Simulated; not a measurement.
## Metal on semiconductor: SiC/GaN/HfN

Aim: where the metal's Fermi level sits in the semiconductor's gap in SiC/GaN/HfN, and what the stack passes. The semiconductor is SiC zinc blende(111), undoped, with its far face capped by hydrogen, and the metal is HfN rock salt(111), with GaN zinc blende(111) between them (whole bilayers). After relaxation the nearest pair at the metal is N–Ga at 1.88 Å, along the normal. The common net has a side of 3.097 Å, which strains the semiconductor by +0.0 %, the layer between by -3.7 % and the metal by -3.3 %, against typed lattice constants near PBE's. The first steps treat the bulk crystals alone.

Method: PBE DFT, plane waves, PAW files, in the first sound run; inputs show where later runs differ.

**1. Set-up**

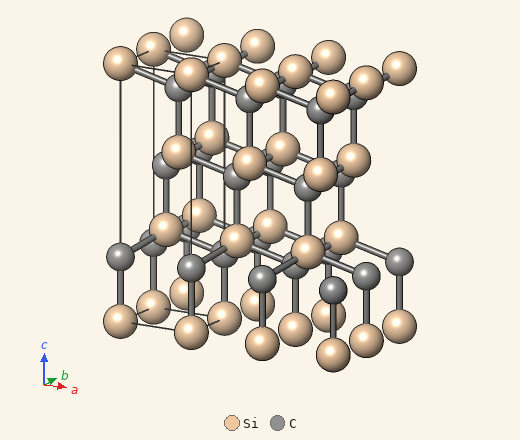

The starting structure, seen slightly off an axis (silicon light orange, carbon grey). 3×2×1 cells are drawn. Bonds to atoms that aren't drawn are left out. Some periodic images of atoms are drawn too.

**2. Layer spacing of the electrode, electrode SiC zinc blende(111)**

The electrode is held to the junction's net and relaxed along the normal; its spacing is used for the ideal lead layers.

Input file input.yaml:

```yaml
crystal:
  lattice:
    - [3.097, 0.0, 0.0]
    - [-1.5485, 2.6820806755, 0.0]
    - [0.0, 0.0, 7.5866014998]
  atoms:
    - { symbol: Si, position: [0.0, 0.0, 0.0] }
    - { symbol: C, position: [0.0, 0.0, 0.25] }
    - { symbol: Si, position: [0.3333333333, 0.6666666667, 0.3333333333] }
    - { symbol: C, position: [0.3333333333, 0.6666666667, 0.5833333333] }
    - { symbol: Si, position: [0.6666666667, 0.3333333333, 0.6666666667] }
    - { symbol: C, position: [0.6666666667, 0.3333333333, 0.9166666667] }
kpoints:
  mp_grid: { grid: [12, 12, 4] }
scf:
  occupations: { method: fermi_dirac, width: 0.1 }
  max_iter: 150
hamiltonian:
  xc: pbe
relax:
  f_tol: 0.01
  max_steps: 40
  cell: { fix: [a, b, angles] }
```

Command:

```sh
dft run input.yaml --threads 4 --pin off --max-ram 16384MiB --backend cpu --events-out ev --progress --plain --runs-dir out
```

Numbers of over 12 decimals in the logs are rounded to 6 here.

What it wrote:

```text
Engine: dft, aarch64-unknown-linux-gnu
Pseudopotentials: kind: paw
Pseudopotential: Si, paw, valence charge 4, recommended cutoff 420 eV (normal), Si.paw
Pseudopotential: C, paw, valence charge 4, recommended cutoff 420 eV (normal), C.paw
Functional definition: PBE
  parameter kappa = 0.804
  parameter beta = 0.066725
  exchange = pbe_x(kappa = kappa, mu = beta*pi^2/3)
  correlation = pbe_c(beta = beta)
Crystal: 6 atoms, lattice volume = 63.017 Å³
Basis set: ecut = 420 eV, 1225 PW (Γ), exchange–correlation on 48×48×108 points (8 copies of the dense FFT grid, shifted against one another)
Bands: 18, of which v1, the nominal top of the filled ones, is band 12 counted from 1 (11 counted from 0)
Symmetry: 18 space group operations
Space group: R3m (ITA 160), of the structure as read, at distance tolerance 4.0e-5 Å
k-points: 69 of 576 (time reversal used)
Non-local potential: Si, projectors of the file, l = 0: 2, l = 1: 2, l = 2: 2
Non-local potential: C, projectors of the file, l = 0: 2, l = 1: 2, l = 2: 1
PAW form: soft (Blöchl's): semilocal exchange-correlation on the pseudo side does not see the compensation charge
PAW one-centre angular grid: Si, 110 points (default); XC on 64 Gauss nodes
PAW one-centre angular grid: C, 110 points (default); XC on 64 Gauss nodes
Initial density: superposition of atomic densities (neutral atoms: chi_scale 0, normalization atom), corrected by the library's trained network
Initial wavefunctions: pseudopotential atomic-orbital guess
Functional: x = pbe(κ = 0.804, μ = 0.219515), c = pbe(β = 0.066725)
SCF iter   1: F=—  HF=-2661.480583 eV  |F-HF|=—  |Δ(HF+E_count)|=         —  Δρ=2.38e-3  dr2=3.80e-3  ethr=1.77e-3  ⟨swp⟩=5.7  Hψ=7146  notcnv=0
preconditioner: auto → none  [insulator: Δε(μ)=1.348 eV  Ē_g=11.854 eV  σ=0.100 eV  W_gap=1.00  n_scr=4 (ndim 8)  ℏωp=22.9 eV  f_vac=0.000  D(μ)=0.00/eV (n_scr^D=0)  ε∞_Penn≈4.7]
SCF iter   2: F=—  HF=-2661.480514 eV  |F-HF|=—  |Δ(HF+E_count)|=   6.86e-5  Δρ=5.54e-4  dr2=5.85e-5  ethr=1.58e-5  ⟨swp⟩=2.3  Hψ=2590  notcnv=0
SCF iter   3: F=—  HF=-2661.480679 eV  |F-HF|=—  |Δ(HF+E_count)|=   1.65e-4  Δρ=2.58e-4  dr2=1.20e-5  ethr=2.44e-7  ⟨swp⟩=2.8  Hψ=1980  notcnv=0
iter 4 did not close the SCF: its close was put off for the readings that it lacked (scf_convergence_deferred on its scf_iter line)
SCF iter   4: F=-2661.480725 eV  HF=-2661.480725 eV  |F-HF|=1.88e-7  |Δ(HF+E_count)|=   4.61e-5  Δρ=1.36e-5  dr2=5.17e-8  ethr=5.01e-8  ⟨swp⟩=2.0  Hψ=1946  notcnv=0
iter 5 did not close the SCF: its close was put off for the readings that it lacked (scf_convergence_deferred on its scf_iter line)
SCF iter   5: F=-2661.480725 eV  HF=-2661.480725 eV  |F-HF|=7.41e-10  |Δ(HF+E_count)|=   2.12e-7  Δρ=1.49e-6  dr2=9.24e-10  ethr=2.16e-10  ⟨swp⟩=2.0  Hψ=1968  notcnv=0
SCF iter   6: F=-2661.480725 eV  HF=-2661.480725 eV  |F-HF|=3.09e-11  |Δ(HF+E_count)|=  8.72e-10  Δρ=2.40e-7  dr2=2.16e-11  ethr=3.85e-12  ⟨swp⟩=1.4  Hψ=3467  notcnv=0
SCF 1 converged in 6 iterations: F = -2661.480725 eV  dr2 = 2.16e-11
  greatest PAW one-centre occupation: 0.643 electrons in one spin orbital (limit 2), on the C atom at site 5 (counted from 0), in its partial waves of l = 0
relax step   1: F+E_penalty+E_count = -2661.48072521 eV  Δ(F+E_penalty+E_count) = +0.000e0 eV  max|allowed force component| = 6.019e-4 eV/Å  Δτ_max = 0.0000 Å  P = -0.028 GPa  Ω = 63.017 Å³  fix = [a, b, alpha, beta, gamma]  reactions: a -0.015, b -0.015 GPa  (6 SCF iters, dr2 threshold 1.00e-7 eV, accepted)
Crystal: 6 atoms, lattice volume = 63.013 Å³
Initial density: handed on by an earlier stage of this run
Initial wavefunctions: those handed on with the density
iter 1 solved again at ethr=1.37e-9 eV; its pass at ethr=3.10e-3 eV (dr2=3.29e-7 eV) is discarded
SCF iter   1: F=—  HF=-2661.480711 eV  |F-HF|=—  |Δ(HF+E_count)|=         —  Δρ=2.20e-5  dr2=3.34e-7  ethr=1.37e-9  ⟨swp⟩=2.7  Hψ=6870  notcnv=0
preconditioner: auto → none  [insulator: Δε(μ)=1.373 eV  Ē_g=11.864 eV  σ=0.100 eV  W_gap=1.00  n_scr=4 (ndim 8)  ℏωp=22.9 eV  f_vac=0.000  D(μ)=0.00/eV (n_scr^D=0)  ε∞_Penn≈4.7]
SCF iter   2: F=—  HF=-2661.480735 eV  |F-HF|=—  |Δ(HF+E_count)|=   2.39e-5  Δρ=5.92e-6  dr2=1.72e-8  ethr=1.37e-9  ⟨swp⟩=2.0  Hψ=2070  notcnv=0
iter 3 did not close the SCF: its close was put off for the readings that it lacked (scf_convergence_deferred on its scf_iter line)
SCF iter   3: F=-2661.480735 eV  HF=-2661.480735 eV  |F-HF|=8.64e-11  |Δ(HF+E_count)|=   4.45e-9  Δρ=1.91e-6  dr2=1.30e-9  ethr=7.19e-11  ⟨swp⟩=2.1  Hψ=2054  notcnv=0
iter 4 did not close the SCF: its close was put off for the readings that it lacked (scf_convergence_deferred on its scf_iter line)
SCF iter   4: F=-2661.480735 eV  HF=-2661.480735 eV  |F-HF|=1.64e-11  |Δ(HF+E_count)|=  2.50e-11  Δρ=3.09e-7  dr2=2.37e-11  ethr=5.40e-12  ⟨swp⟩=2.0  Hψ=2072  notcnv=0
iter 5 did not close the SCF: its close was put off for the readings that it lacked (scf_convergence_deferred on its scf_iter line)
SCF iter   5: F=-2661.480735 eV  HF=-2661.480735 eV  |F-HF|=9.09e-13  |Δ(HF+E_count)|=  1.86e-11  Δρ=2.91e-8  dr2=3.26e-13  ethr=1.00e-12  ⟨swp⟩=1.0  Hψ=1242  notcnv=0
iter 6 did not close the SCF: its close was put off for the readings that it lacked (scf_convergence_deferred on its scf_iter line)
SCF iter   6: F=-2661.480735 eV  HF=-2661.480735 eV  |F-HF|=4.55e-13  |Δ(HF+E_count)|=  4.55e-13  Δρ=5.73e-9  dr2=1.10e-14  ethr=1.00e-12  ⟨swp⟩=1.0  Hψ=1242  notcnv=0
SCF iter   7: F=-2661.480735 eV  HF=-2661.480735 eV  |F-HF|=0.00e0  |Δ(HF+E_count)|=  1.36e-12  Δρ=1.24e-9  dr2=7.56e-16  ethr=1.00e-12  ⟨swp⟩=1.0  Hψ=2760  notcnv=0
SCF 2 converged in 7 iterations: F = -2661.480735 eV  dr2 = 7.56e-16
relax step   2: F+E_penalty+E_count = -2661.48073472 eV  Δ(F+E_penalty+E_count) = -9.504e-6 eV  max|allowed force component| = 1.022e-3 eV/Å  Δτ_max = 0.0000 Å  P = -0.011 GPa  Ω = 63.013 Å³  energy of the carried Pulay correction = +8.637e-6 eV  fix = [a, b, alpha, beta, gamma]  reactions: a -0.010, b -0.010 GPa  (7 SCF iters, dr2 threshold 7.10e-9 eV, accepted)
Initial wavefunctions: pseudopotential atomic-orbital guess (no wavefunctions were taken with the density)
iter 1 solved again at ethr=7.88e-8 eV; its pass at ethr=3.10e-3 eV (dr2=1.89e-5 eV) is discarded
SCF iter   1: F=—  HF=-2661.480711 eV  |F-HF|=—  |Δ(HF+E_count)|=         —  Δρ=4.10e-6  dr2=4.73e-9  ethr=7.88e-8  ⟨swp⟩=3.0  Hψ=10492  notcnv=0
eigensolver tolerance schedule: the retry pair's looser diagonalisation over-reported the residual by 3996.91 of it (diagonalisation noise at 0.11 of the residual, at the tolerance the schedule requests for it); recorded, not acted on — ethr = c·dr2/N_el stays at c = 1.0e-1
SCF iter   2: F=—  HF=-2661.480735 eV  |F-HF|=—  |Δ(HF+E_count)|=   2.40e-5  Δρ=2.24e-6  dr2=1.79e-9  ethr=1.97e-11  ⟨swp⟩=3.0  Hψ=2815  notcnv=0
SCF iter   3: F=—  HF=-2661.480735 eV  |F-HF|=—  |Δ(HF+E_count)|=  2.13e-10  Δρ=1.44e-6  dr2=6.54e-10  ethr=7.44e-12  ⟨swp⟩=1.0  Hψ=1242  notcnv=0
SCF iter   4: F=—  HF=-2661.480735 eV  |F-HF|=—  |Δ(HF+E_count)|=  4.27e-11  Δρ=9.20e-7  dr2=2.44e-10  ethr=2.73e-12  ⟨swp⟩=1.0  Hψ=1242  notcnv=0
SCF iter   5: F=—  HF=-2661.480735 eV  |F-HF|=—  |Δ(HF+E_count)|=  1.82e-12  Δρ=7.00e-7  dr2=1.37e-10  ethr=1.02e-12  ⟨swp⟩=1.0  Hψ=1242  notcnv=0
SCF iter   6: F=—  HF=-2661.480735 eV  |F-HF|=—  |Δ(HF+E_count)|=  9.09e-13  Δρ=5.39e-7  dr2=8.16e-11  ethr=1.00e-12  ⟨swp⟩=1.0  Hψ=1242  notcnv=0
iter 7 did not close the SCF: its close was put off for the readings that it lacked (scf_convergence_deferred on its scf_iter line)
SCF iter   7: F=-2661.480735 eV  HF=-2661.480735 eV  |F-HF|=1.82e-12  |Δ(HF+E_count)|=  9.09e-13  Δρ=2.86e-7  dr2=2.31e-11  ethr=1.00e-12  ⟨swp⟩=1.0  Hψ=1242  notcnv=0
iter 8 did not close the SCF: its close was put off for the readings that it lacked (scf_convergence_deferred on its scf_iter line)
SCF iter   8: F=-2661.480735 eV  HF=-2661.480735 eV  |F-HF|=4.55e-13  |Δ(HF+E_count)|=  9.09e-13  Δρ=1.04e-7  dr2=3.04e-12  ethr=1.00e-12  ⟨swp⟩=1.0  Hψ=1242  notcnv=0
iter 9 did not close the SCF: its close was put off for the readings that it lacked (scf_convergence_deferred on its scf_iter line)
SCF iter   9: F=-2661.480735 eV  HF=-2661.480735 eV  |F-HF|=4.55e-13  |Δ(HF+E_count)|=  9.09e-13  Δρ=3.64e-8  dr2=3.63e-13  ethr=1.00e-12  ⟨swp⟩=1.0  Hψ=1242  notcnv=0
iter 10 did not close the SCF: its close was put off for the readings that it lacked (scf_convergence_deferred on its scf_iter line)
SCF iter  10: F=-2661.480735 eV  HF=-2661.480735 eV  |F-HF|=1.36e-12  |Δ(HF+E_count)|=  4.55e-13  Δρ=3.81e-10  dr2=8.67e-17  ethr=1.00e-12  ⟨swp⟩=1.0  Hψ=1242  notcnv=0
SCF iter  11: F=-2661.480735 eV  HF=-2661.480735 eV  |F-HF|=9.09e-13  |Δ(HF+E_count)|=  9.09e-13  Δρ=4.02e-10  dr2=8.26e-17  ethr=1.00e-12  ⟨swp⟩=1.0  Hψ=2766  notcnv=0
SCF 3 converged in 11 iterations: F = -2661.480735 eV  dr2 = 8.26e-17
relax step   3: F+E_penalty+E_count = -2661.48073472 eV  Δ(F+E_penalty+E_count) = +2.274e-12 eV  max|allowed force component| = 1.022e-3 eV/Å  Δτ_max = 0.0000 Å  P = -0.012 GPa  Ω = 63.013 Å³  fix = [a, b, alpha, beta, gamma]  reactions: a -0.011, b -0.011 GPa  stress off target by 1.37e-2 GPa on what of the cell is left free  SCF on the basis re-selected at this cell (its energy is not comparable with the rows above)  (11 SCF iters)
basis re-selected at this cell: Δ(F+E_penalty+E_count) = +2.274e-12 eV, ΔP = -0.000 GPa vs the last step (what re-selecting the basis moved, of the pressure what is left beyond the Pulay correction that the steps carried, after the strain that the cell walked since its last selection, with what the two solves' SCF thresholds leave and, on support functions, any second-order correction that the steps lacked; it is no  [...]
SCF converged after 11 iterations
Free energy (F): -2661.480735 eV
Harris-Foulkes:  -2661.480735 eV  (|F-HF|=9.09e-13)
Internal energy: -2661.480680 eV  (E = F + TS)
E sigma→0 (E₀):  -2661.480708 eV
Entropy (-TS):   -0.000054 eV (-0.009 meV/atom)
Fermi energy:    10.071551 eV
--- Per-component energies (eV) ---
  E_band       = 82.509951
  E_kinetic    = 404.742827
  E_local      = -315.956988  (includes V_loc(G=0)·N_el)
  E_nonlocal   = 154.990211
  E_hartree    = 96.611039
  E_xc         = -315.708293
  E_vxc        = -327.066085  (∫ρ·V_xc dr)
  E_paw        = -1836.062422  (= ΣΔE_a)
  E_vpaw       = -27.422126  (= ΣTr[D̂ρ^β])
  E_aug_tail   = 0.000034  (compensation charges beyond the density's cutoff)
  E_ewald      = -850.097088
  E_smearing   = -0.000054  (= −TS)
  E_closure    = 0.000000  (closes the sum)
  Σ components = -2661.480735   (vs F -2661.480735, Δ=0.00e0)
--- Forces (eV/Å), atoms counted from 1 ---
  atom   1  Si    -0.00000000     0.00000000     0.00102225
  atom   2  C      0.00000000    -0.00000000    -0.00102214
  atom   3  Si    -0.00000000     0.00000000     0.00102225
  atom   4  C      0.00000000    -0.00000000    -0.00102214
  atom   5  Si    -0.00000000     0.00000000     0.00102225
  atom   6  C      0.00000000    -0.00000000    -0.00102214
  max |Σ_I F_I| component: 3.54e-7 eV/Å
--- Stress (GPa, compression-positive) ---
       -0.010601       0.000000      -0.000000
        0.000000      -0.010601      -0.000000
       -0.000000      -0.000000      -0.013740
  P = ⅓ Tr σ = -0.0116 GPa (-0.116 kbar)
--- Relaxed structure (2 steps of the walk, 2 accepted, 1 SCFs on fresh bases) ---
  F+E_penalty+E_count = -2661.48073472 eV   max|allowed force component| = 1.022e-3 eV/Å   (the final SCF, on the basis selected at the relaxed cell)
  cell:  # Å, volume = 63.0125 Å³
    - [3.097000, 0, 0]
    - [-1.548500, 2.682081, 0]
    - [0, 0, 7.586017]
  atoms:
    - { symbol: Si, position: [0, 0, -3.873759538431512e-6] }
    - { symbol: C, position: [0, 0, 0.250004] }
    - { symbol: Si, position: [0.333333, 0.666667, 0.333329] }
    - { symbol: C, position: [0.333333, 0.666667, 0.583337] }
    - { symbol: Si, position: [0.666667, 0.333333, 0.666663] }
    - { symbol: C, position: [0.666667, 0.333333, 0.916671] }
```

It took 5.3 s on 4 threads of Arm Neoverse V2, shared host; peak memory 0.42 GiB.

Little changed from the start: no atom moved by 0.005 Å and no cell edge by 0.1 %.

Numbers from this step:

```yaml
free_energy: -2661.4807 eV
fermi_energy: 10.07 eV
pressure: -0.01165 GPa
```

(Part 1 of 6 ends here.)

[Logs are printed without paths, hosts, clocks, repeated set-up lines and the standing remarks that a program may print on its own settings, such as how far it seeks lower states.]

[Hosts, paths, dates, database ids (printed as entryN), source tags and the programs' standing remarks are cut or masked in the printed files.]
